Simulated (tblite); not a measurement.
Relaxed scan of C$_{6}$H$_{7}$GeN

The run: relaxed scan of C$_{6}$H$_{7}$GeN. Method and program: GFN2-xTB relaxed scan under a harmonic restraint, gas phase (tblite 0.8.0).

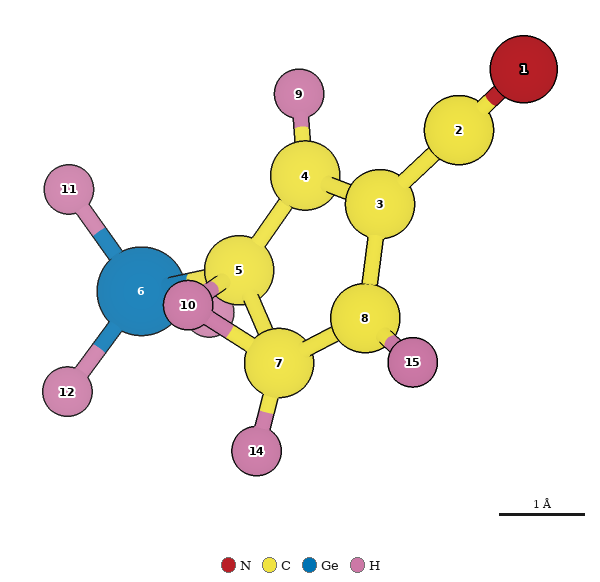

*The input geometry (ball-and-stick view, seen at a tilt; atoms are numbered from 1 in the order of the input). Sticks mark near contacts.*

Bond lengths as drawn: C–C 1.39 to 1.51 Å, C–Ge 1.94 Å, C–H 1.07 to 1.28 Å, C–N 1.15 Å and Ge–H 1.49 Å.

### Input
```
{"job": {"xc": "GFN2-xTB", "basis": "xTB", "coordinate": [["d", [9, 4], 1], ["d", [9, 6], -1]], "kind": "drive"}, "charge": 0, "multiplicity": 1}
N      0.774442     0.420973    -2.359100
C      0.212580     0.402747    -1.359046
C     -0.478517     0.395847    -0.135574
C     -0.326437     1.346193     0.874421
C     -1.169480     1.018647     1.946195
Ge    -1.644141     2.116291     3.474784
C     -1.882432    -0.238045     1.523553
C     -1.431990    -0.556108     0.248199
H      0.331239     2.196365     0.839040
H     -0.902077    -0.169475     2.343889
H     -0.427512     2.752900     4.056696
H     -2.275880     1.234156     4.503047
H     -2.614341     3.178285     3.085892
H     -2.724680    -0.673876     2.034100
H     -1.749832    -1.391187    -0.346899
```

The first line tells a small driver script what to run in tblite; the rest is the geometry in Å.

Hardware: 1 CPU thread, shared host.

Run as:
```bash
OMP_NUM_THREADS=1 python <driver script> task.json out
```

### The program's output
```
point  coordinate     E/eV
  0     -0.169     -575.10524
  1     -0.342     -575.28857
  2     -0.497     -575.52534
  3     -0.634     -575.75606
  4     -0.763     -575.95714
  5     -0.884     -576.11479
  6     -0.998     -576.21812
  7     -1.104     -576.25425
```

### Key numbers

- outcome: converged
- wall time: 1.7 s
- peak memory: 0.19 GiB

Hardware: one thread of Arm Neoverse V1. The machine was shared with other jobs.
